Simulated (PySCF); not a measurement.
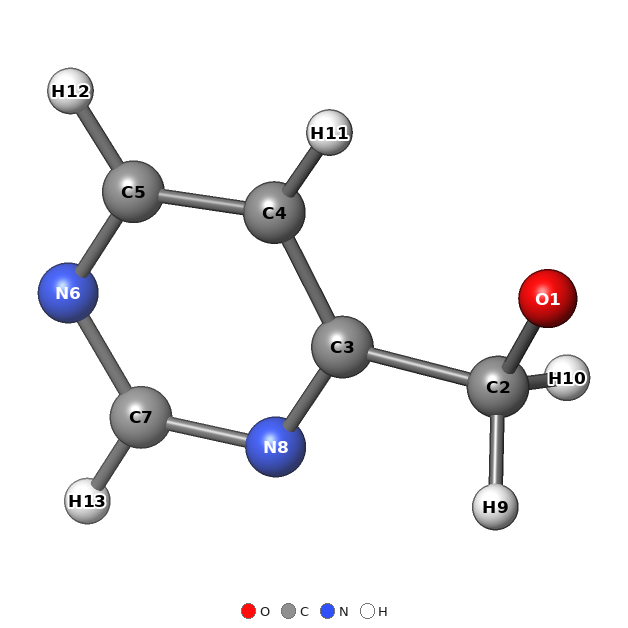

State: neutral, doublet. Computed geometry: GFN2-xTB optimisation. No frequency run is at hand to confirm it as a minimum. Properties computed with UKS B3LYP, pcH-1 on C H N O, non-relativistic (PySCF 2.14.0).

Give the isotropic hyperfine couplings (Fermi-contact term alone) of O1, C2, C3, C4, C5, N6, C7, N8, H9, H10, H11, H12, H13.

```json
{"atom": "O1", "isotope": "17O", "a_iso (MHz)": "−49.5"}
{"atom": "C2", "isotope": "13C", "a_iso (MHz)": "−45.0"}
{"atom": "C3", "isotope": "13C", "a_iso (MHz)": "16.7"}
{"atom": "C4", "isotope": "13C", "a_iso (MHz)": "−0.5"}
{"atom": "C5", "isotope": "13C", "a_iso (MHz)": "−0.7"}
{"atom": "N6", "isotope": "14N", "a_iso (MHz)": "0.4"}
{"atom": "C7", "isotope": "13C", "a_iso (MHz)": "0.8"}
{"atom": "N8", "isotope": "14N", "a_iso (MHz)": "4.0"}
{"atom": "H9", "isotope": "1H", "a_iso (MHz)": "110.5"}
{"atom": "H10", "isotope": "1H", "a_iso (MHz)": "333.5"}
{"atom": "H11", "isotope": "1H", "a_iso (MHz)": "−0.4"}
{"atom": "H12", "isotope": "1H", "a_iso (MHz)": "1.5"}
{"atom": "H13", "isotope": "1H", "a_iso (MHz)": "0.0"}
```

The run warned: orbitally degenerate or nearly so: second-order g, spin-orbit hyperfine and D do not apply.

Run time: the PySCF run behind this (13 atoms in its input) took 75 s (wall time) on one thread of Arm Neoverse V1, with a peak memory of 0.99 GiB. The host was shared with other jobs, which can slow a run.
